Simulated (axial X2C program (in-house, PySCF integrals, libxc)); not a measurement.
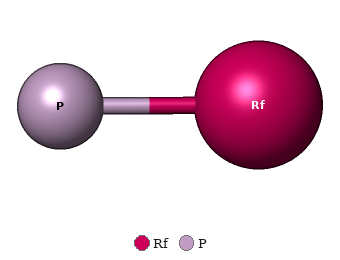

The molecule at the reference distance of 2.278 Å.

**RfP⁻: relativistic diatomic calculation**

RfP⁻, single determinant with Ω = 0. Level asked for: PBE0, two-component X2C with atomic mean-field Coulomb and Gaunt terms, Rf dyall-acv3z, P dyall-av3z (cores contracted) (axial X2C program (in-house, PySCF integrals, libxc)).

### Input file
```
{"zs": [104, 15], "q": -1, "bas": ["dyall-acv3z", "dyall-av3z"], "levels": ["PBE0", "HF", "r2SCAN0"], "cc": true, "r0": 2.42, "thr": -1.0, "nmax": 90, "npts": 10, "nst": 2, "ntry": 6}
```

The line is the task of a batch: nuclear charges, charge, bases, the levels to run, a first guess of the distance and further settings. This report covers PBE0 with spin-orbit coupling. The log is that of the reference distance 2.278 Å, started from orbitals converged before.

Hardware: 1 thread of INTEL XEON PLATINUM @ 2.30GHz (Emerald Rapids), 24 GiB of memory available, shared host.

The run was one of a batch that the task file lists, launched with:
```bash
python <driver script> task.json out
```

### Output
```
two-component X2C + atomic mean field  PBE0
basis functions 293  fitting functions 1347  grid points 5078
iter        total energy     max residual
   1     -38981.735785809     5.08e-05
   2     -38981.735785809     2.06e-06
converged
one-electron -53362.28514457  Coulomb 14707.76351321  exact exchange -157.39956735  xc functional -484.60451820  nuclear repulsion 362.38650089  atomic mean-field constant -47.59656980
```

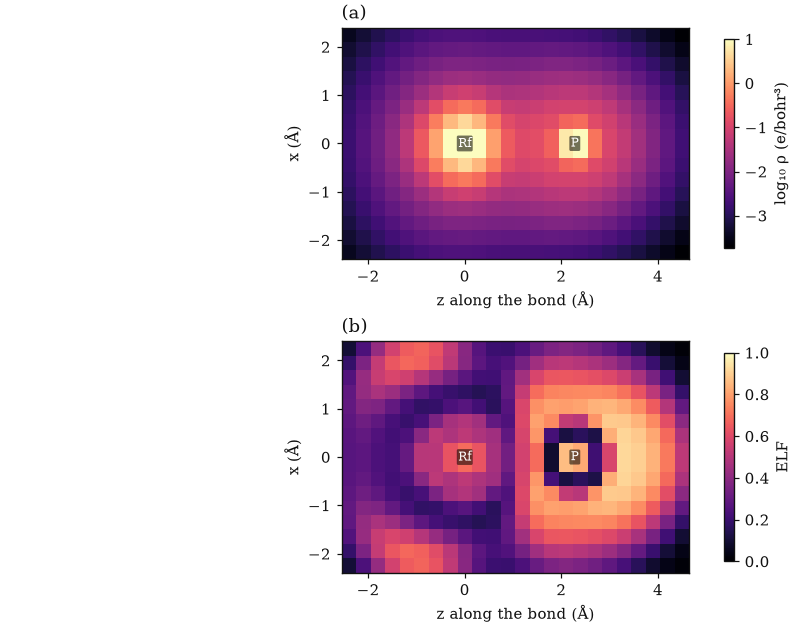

(a) electron density on a logarithmic scale; (b) electron localisation function, in a plane that holds the axis, at 2.28 Å, on points 0.3 Å apart (one half computed, the other mirrored); the structure near the nuclei is finer than these points.

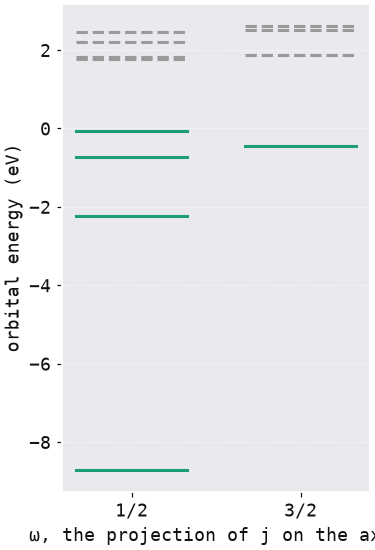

Orbital energies near the frontier at 2.28 Å, filled (solid) and empty (dashed); the Kramers partners at −ω are degenerate and not drawn. The highest filled spinor (1/2; 36 % Rf d, 36 % P p) lies at −0.06 eV, the lowest empty one (1/2; 80 % Rf p, 11 % Rf d) at 1.78 eV.

### Outcome

```
   quantity                                        value
    outcome  not converged in a step after the SCF shown
  wall time                                        9.4 s
peak memory                                     0.73 GiB
```

### Diagnosis

The SCF whose log is shown converged, but a later step did not. The run therefore gave no full result.
